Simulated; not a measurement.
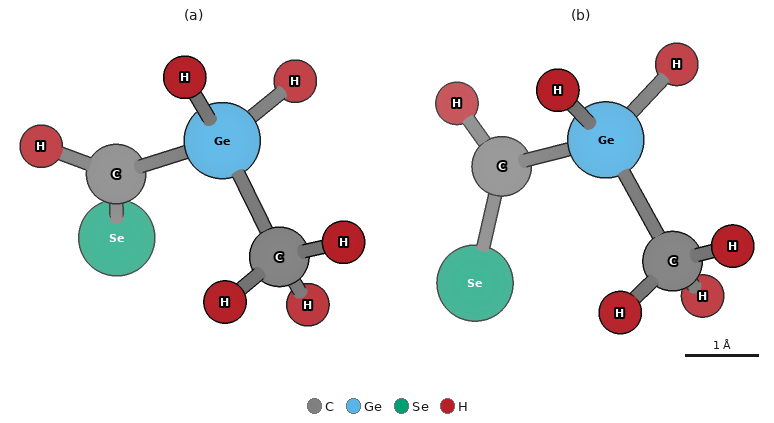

The structure of C₂H₆GeSe (coarse preliminary run) before (left) and after (right) a relaxation, at one scale.

Style: ball-and-stick. Shown from a free direction.

The start comes from a force field.

Method: RKS PBE-D4/def2-SVP.

The input:
```yaml
crystal:
  periodic: [false, false, false]
  atoms:
    - {symbol: C, position_ang: [-1.207500, 0.731100, -0.175700]}
    - {symbol: Ge, position_ang: [0.084900, -0.295500, 0.722900]}
    - {symbol: C, position_ang: [1.528200, -0.614000, -0.478900]}
    - {symbol: Se, position_ang: [1.524900, -1.412000, -1.957300]}
    - {symbol: H, position_ang: [-1.615000, 0.223100, -1.100900]}
    - {symbol: H, position_ang: [-2.106700, 0.979200, 0.498300]}
    - {symbol: H, position_ang: [-0.784000, 1.745800, -0.493900]}
    - {symbol: H, position_ang: [-0.495000, -1.627500, 1.149900]}
    - {symbol: H, position_ang: [0.596300, 0.488200, 2.016900]}
    - {symbol: H, position_ang: [2.557000, -0.269500, -0.178300]}
basis:
  gaussian: {orbitals: def2-SVP}
hamiltonian: {xc: pbe, dispersion: d4}
relax: {f_tol: 0.03, max_steps: 200}
```

Command:
```bash
dft run in.yaml --threads 4 --pin off --events-out ev --progress --plain --max-ram 10444MiB
```

**What changed between the two?**

Over 20 accepted moves (28 points after the start) the energy falls by 0.440 eV. Largest force component: 3.4 eV/Å at the start, 0.021 eV/Å at the end. The line search rejected the trial steps at points 2, 6, 11, 16, 21, 22, 24, 25 of the run, counted from 0. The forces were under the threshold at step 15 (counted from 0), but the run went on from there. The largest move after the best rigid fit is that of Se4, 1.01 Å. Largest moves by element: Se 1.01 Å, H 0.98 Å, C 0.13 Å, Ge 0.11 Å. Among the contacts that change: C3–Se4 1.680 → 1.773 Å, C1–Ge2 1.879 → 1.957 Å, Ge2–C3 1.905 → 1.971 Å, Ge2–H8 1.514 → 1.558 Å. Bond angles that change, for instance: Se4–C3–H10 112.5° → 118.2°, Ge2–C3–Se4 129.3° → 124.5°, H6–C1–H7 105.1° → 109.3°. Among other motions, groups turn about Ge2–C3 by about 60°. The run took 40 s on 4 threads of Arm Neoverse V1, with other jobs on the host.
